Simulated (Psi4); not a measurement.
Single-point calculation, with input and output: CF$_{2}$NSi (part 1 of 2)

- system: CF$_{2}$NSi, multiplicity 2
- method: CCSD/def2-SVP, UHF (Psi4 1.11)

The geometry comes from this level: PBE0-D4/def2-TZVP.

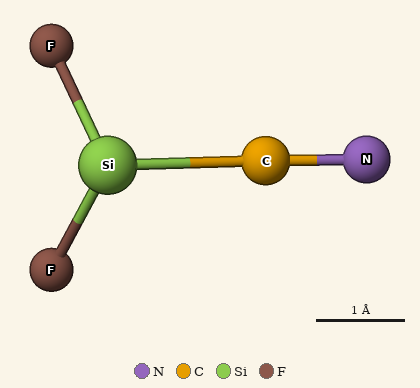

*The input geometry (ball-and-stick view, seen on its broad side).*

Bond lengths as drawn: C–N 1.15 Å, C–Si 1.84 Å and F–Si 1.58 Å.

## Input file (calc.dat)
```
memory 1.6 GB

molecule {
  0 2
  N      2.69493843    -2.08587970     2.57815335
  C      1.40406651    -1.07034088     1.14800862
  Si    -0.36433920     0.40459036    -1.46170316
  F     -3.12863057    -0.72263127    -1.43146754
  F     -0.51192681     3.33517764    -0.91141491
  units au
  symmetry c1
}

set basis def2-SVP
set reference uhf
set puream true
set scf_type direct
set num_frozen_docc 9
set ints_tolerance 1e-05
set maxiter 100

energy_value, wavefunction = energy("ccsd", return_wfn=True)
```

Launch command:
```bash
psi4 -i calc.dat -o calc.out -n 1
```

## The program's output
```
Psi4 1.11 release

   => Loading Basis Set <=

    Name: DEF2-SVP
    Role: ORBITAL
    Keyword: BASIS

         ---------------------------------------------------------
                                   SCF
                              UHF Reference
                        1 Threads,   1525 MiB Core
         ---------------------------------------------------------

  ==> Geometry <==

    Molecular point group: c1
    Full point group: C1

    Geometry (in Bohr), charge = 0, multiplicity = 2:

       Center              X                  Y                   Z               Mass
    ------------   -----------------  -----------------  -----------------  -----------------
         N            2.964263364472    -2.291372652819     2.964411721942    14.003074004430
         C            1.673391444472    -1.275833832819     1.534266991942    12.000000000000
         SI          -0.095014265528     0.199097407181    -1.075444788058    27.976926534650
         F           -2.859305635528    -0.928124222819    -1.045209168058    18.998403162730
         F           -0.242601875528     3.129684687181    -0.525156538058    18.998403162730

  Running in c1 symmetry.

  Rotational constants: A =      0.24109  B =      0.10108  C =      0.07582 [cm^-1]
  Rotational constants: A =   7227.81045  B =   3030.17757  C =   2273.13906 [MHz]
  Nuclear repulsion =  200.026103029571544

  Charge       = 0
  Multiplicity = 2
  Electrons    = 45
  Nalpha       = 23
  Nbeta        = 22

  ==> Algorithm <==

  SCF Algorithm Type is DIRECT.
  DIIS enabled.
  MOM disabled.
  Fractional occupation disabled.
  Guess Type is SAD.
  Energy threshold   = 1.00e-08
  Density threshold  = 1.00e-08
  Integral threshold = 1.00e-05

  ==> Primary Basis <==

  Basis Set: DEF2-SVP
    Blend: DEF2-SVP
    Number of shells: 32
    Number of basis functions: 74
    Number of Cartesian functions: 79
    Spherical Harmonics?: true
    Max angular momentum: 2

   => Loading Basis Set <=

    Name: (DEF2-SVP AUX)
    Role: JKFIT
    Keyword: DF_BASIS_SCF

  Starting with a DF guess...

  ==> Integral Setup <==

  DFHelper Memory: AOs need 0.018 GiB; user supplied 1.118 GiB.
  SCF_SUBTYPE=INCORE selected. In-core MEM_DF algorithm will be used.
  Using in-core AOs.

  ==> MemDFJK: Density-Fitted J/K Matrices <==

    J tasked:                   Yes
    K tasked:                   Yes
    wK tasked:                   No
    Memory [MiB]:              1144
    Algorithm:                 Core
    Schwarz Cutoff:           1E-05
    Mask sparsity (%):      14.6822
    Fitting Condition:        1E-10

   => Auxiliary Basis Set <=

  Basis Set: (DEF2-SVP AUX)
    Blend: DEF2-UNIVERSAL-JKFIT
    Number of shells: 138
    Number of basis functions: 434
    Number of Cartesian functions: 523
    Spherical Harmonics?: true
    Max angular momentum: 4

  Minimum eigenvalue in the overlap matrix is 4.1088036157E-03.
  Reciprocal condition number of the overlap matrix is 1.0626919027E-03.
    Using symmetric orthogonalization.

  ==> Pre-Iterations <==

  SCF Guess: Superposition of Atomic Densities via on-the-fly atomic UHF (no occupation information).

   -------------------------
    Irrep   Nso     Nmo
   -------------------------
     A         74      74
   -------------------------
    Total      74      74
   -------------------------

  ==> Iterations <==

                           Total Energy        Delta E     RMS |[F,P]|

   @DF-UHF iter SAD:  -578.53658664869454   -5.78537e+02   0.00000e+00
   @DF-UHF iter   1:  -579.71785301780494   -1.18127e+00   6.87079e-03 ADIIS/DIIS
   @DF-UHF iter   2:  -579.79981622204684   -8.19632e-02   5.42140e-03 ADIIS/DIIS
   @DF-UHF iter   3:  -579.86583035587478   -6.60141e-02   8.89972e-04 ADIIS/DIIS
   @DF-UHF iter   4:  -579.87004777479842   -4.21742e-03   4.37865e-04 ADIIS/DIIS
   @DF-UHF iter   5:  -579.87121051358713   -1.16274e-03   1.33655e-04 ADIIS/DIIS
   @DF-UHF iter   6:  -579.87137957977313   -1.69066e-04   6.50501e-05 DIIS
   @DF-UHF iter   7:  -579.87142581006049   -4.62303e-05   2.76107e-05 DIIS
   @DF-UHF iter   8:  -579.87143764370012   -1.18336e-05   1.22699e-05 DIIS
   @DF-UHF iter   9:  -579.87144049363928   -2.84994e-06   8.55773e-06 DIIS
   @DF-UHF iter  10:  -579.87144218619972   -1.69256e-06   7.46724e-06 DIIS
   @DF-UHF iter  11:  -579.87144461212586   -2.42593e-06   6.51200e-06 DIIS
   @DF-UHF iter  12:  -579.87144717719946   -2.56507e-06   5.69787e-06 DIIS
   @DF-UHF iter  13:  -579.87145045137845   -3.27418e-06   4.65358e-06 DIIS
   @DF-UHF iter  14:  -579.87145294053857   -2.48916e-06   3.72897e-06 DIIS
   @DF-UHF iter  15:  -579.87145457759607   -1.63706e-06   2.83068e-06 DIIS
   @DF-UHF iter  16:  -579.87145573914631   -1.16155e-06   1.62642e-06 DIIS
   @DF-UHF iter  17:  -579.87145600635677   -2.67210e-07   8.39577e-07 DIIS
   @DF-UHF iter  18:  -579.87145604050170   -3.41449e-08   2.83818e-07 DIIS
   @DF-UHF iter  19:  -579.87145604185832   -1.35663e-09   1.45337e-07 DIIS
   @DF-UHF iter  20:  -579.87145604215323   -2.94904e-10   6.66790e-08 DIIS
   @DF-UHF iter  21:  -579.87145604221575   -6.25278e-11   3.58109e-08 DIIS
   @DF-UHF iter  22:  -579.87145604223190   -1.61435e-11   1.82861e-08 DIIS
   @DF-UHF iter  23:  -579.87145604223520   -3.29692e-12   7.22947e-09 DIIS

  DF guess converged.

  ==> DirectJK: Integral-Direct J/K Matrices <==

    J tasked:                  Yes
    K tasked:                  Yes
    wK tasked:                  No
    Integrals threads:           1
    Screening Type:           CSAM
    Screening Cutoff:        1E-05
    Incremental Fock:           No

   @UHF iter  24:  -579.87178321252554   -5.79872e+02   7.93311e-05 DIIS
   @UHF iter  25:  -579.87178807749740   -4.86497e-06   3.13048e-06 DIIS
   @UHF iter  26:  -579.87178810588421   -2.83868e-08   5.46248e-07 DIIS
   @UHF iter  27:  -579.87178810691137   -1.02716e-09   3.24155e-07 DIIS
   @UHF iter  28:  -579.87178810720570   -2.94335e-10   9.85092e-08 DIIS
   @UHF iter  29:  -579.87178810726004   -5.43423e-11   4.57401e-08 DIIS
   @UHF iter  30:  -579.87178810727278   -1.27329e-11   1.94578e-08 DIIS
   @UHF iter  31:  -579.87178810727778   -5.00222e-12   1.29786e-08 DIIS
   @UHF iter  32:  -579.87178810728028   -2.50111e-12   1.12422e-08 DIIS
   @UHF iter  33:  -579.87178810728426   -3.97904e-12   1.04487e-08 DIIS
   @UHF iter  34:  -579.87178810729472   -1.04592e-11   8.45988e-09 DIIS
  Energy and wave function converged.

  ==> Post-Iterations <==

   @Spin Contamination Metric:   9.672407088E-03
   @S^2 Expected:                7.500000000E-01
   @S^2 Observed:                7.596724071E-01
   @S   Expected:                5.000000000E-01
   @S   Observed:                5.000000000E-01

    Orbital Energies [Eh]
    ---------------------

    Alpha Occupied:

       1A    -68.915432     2A    -26.330238     3A    -26.330193
       4A    -15.621505     5A    -11.287710     6A     -6.276430
       7A     -4.390771     8A     -4.384881     9A     -4.383495
      10A     -1.628549    11A     -1.608565    12A     -1.243449
      13A     -0.863781    14A     -0.768712    15A     -0.763501
      16A     -0.739119    17A     -0.707468    18A     -0.691340
      19A     -0.684856    20A     -0.593927    21A     -0.523751
      22A     -0.513196    23A     -0.424610

    Alpha Virtual:

      24A      0.087871    25A      0.095342    26A      0.203405
      27A      0.246725    28A      0.248964    29A      0.280116
      30A      0.385816    31A      0.550852    32A      0.559320
      33A      0.629591    34A      0.679651    35A      0.681848
      36A      0.701121    37A      0.758392    38A      0.758626
      39A      0.851542    40A      0.865856    41A      0.987664
      42A      1.024012    43A      1.096807    44A      1.097808
      45A      1.223586    46A      1.409823    47A      1.475805
      48A      1.476162    49A      1.496381    50A      1.584625
      51A      1.589167    52A      1.639898    53A      1.838064
      54A      1.871756    55A      1.877462    56A      1.974476
      57A      1.997027    58A      2.065879    59A      2.564179
      60A      2.564807    61A      2.951364    62A      3.192276
      63A      3.202313    64A      3.384029    65A      3.394761
      66A      3.399138    67A      3.405832    68A      3.413817
      69A      3.503379    70A      3.537925    71A      3.634923
      72A      3.684513    73A      3.871432    74A      3.979399

    Beta Occupied:

       1A    -68.908250     2A    -26.326527     3A    -26.326485
       4A    -15.616824     5A    -11.287192     6A     -6.264415
       7A     -4.380207     8A     -4.378810     9A     -4.370049
      10A     -1.618272    11A     -1.598320    12A     -1.233643
      13A     -0.841079    14A     -0.758209    15A     -0.749521
      16A     -0.716048    17A     -0.692225    18A     -0.683117
      19A     -0.681823    20A     -0.581753    21A     -0.508943
      22A     -0.506153

    Beta Virtual:

      23A      0.004818    24A      0.107027    25A      0.128363
      26A      0.221923    27A      0.276398    28A      0.282079
      29A      0.291817    30A      0.437712    31A      0.570471
      32A      0.584694    33A      0.641110    34A      0.694596
      35A      0.694820    36A      0.741898    37A      0.773852
      38A      0.788837    39A      0.854627    40A      0.878388
      41A      1.000580    42A      1.035106    43A      1.103512
      44A      1.111326    45A      1.226535    46A      1.417619
      47A      1.478882    48A      1.486469    49A      1.500331
      50A      1.591867    51A      1.595605    52A      1.643237
      53A      1.844080    54A      1.867721    55A      1.873885
      56A      1.980907    57A      2.001071    58A      2.070484
      59A      2.575349    60A      2.575982    61A      2.956602
      62A      3.195754    63A      3.208886    64A      3.387153
      65A      3.397674    66A      3.404064    67A      3.410974
      68A      3.417359    69A      3.509014    70A      3.545333
      71A      3.639914    72A      3.688863    73A      3.877419
      74A      3.985419

    Final Occupation by Irrep:
              A
    DOCC [    22 ]
    SOCC [     1 ]
    NA   [    23 ]
    NB   [    22 ]

  @UHF Final Energy:  -579.87178810729472

   => Energetics <=

    Nuclear Repulsion Energy =            200.0261030295715443
    One-Electron Energy =               -1201.0924391583457691
    Two-Electron Energy =                 421.1945480214795339
    Total Energy =                       -579.8717881072946057

  UHF NO Occupations:
  HONO-2 :   21  A 1.9995776
  HONO-1 :   22  A 1.9961245
  HONO-0 :   23  A 1.0000000
  LUNO+0 :   24  A 0.0038755
  LUNO+1 :   25  A 0.0004224
  LUNO+2 :   26  A 0.0002644
  LUNO+3 :   27  A 0.0001044

Computation Completed

Properties will be evaluated at   0.000000,   0.000000,   0.000000 [a0]

Properties computed using the SCF density matrix

 Multipole Moments:

 ------------------------------------------------------------------------------------
     Multipole            Electronic (a.u.)      Nuclear  (a.u.)        Total (a.u.)
 ------------------------------------------------------------------------------------

 L = 1.  Multiply by 2.5417464519 to convert [e a0] to [Debye]
 Dipole X            :         -1.6309648            1.5428249           -0.0881399
 Dipole Y            :          1.2790284           -1.0932037            0.1858247
 Dipole Z            :         -1.7734608            0.7669656           -1.0064951
 Magnitude           :                                                    1.0272935

 ------------------------------------------------------------------------------------

	total time  =          3 seconds =       0.05 minutes
 MINTS: Wrapper to libmints.
```

Run time: the Psi4 run behind this (5 atoms in its input) took 40 s of wall time on one thread of Intel Xeon at 2.6 GHz (Ice Lake). The host was shared with other jobs.
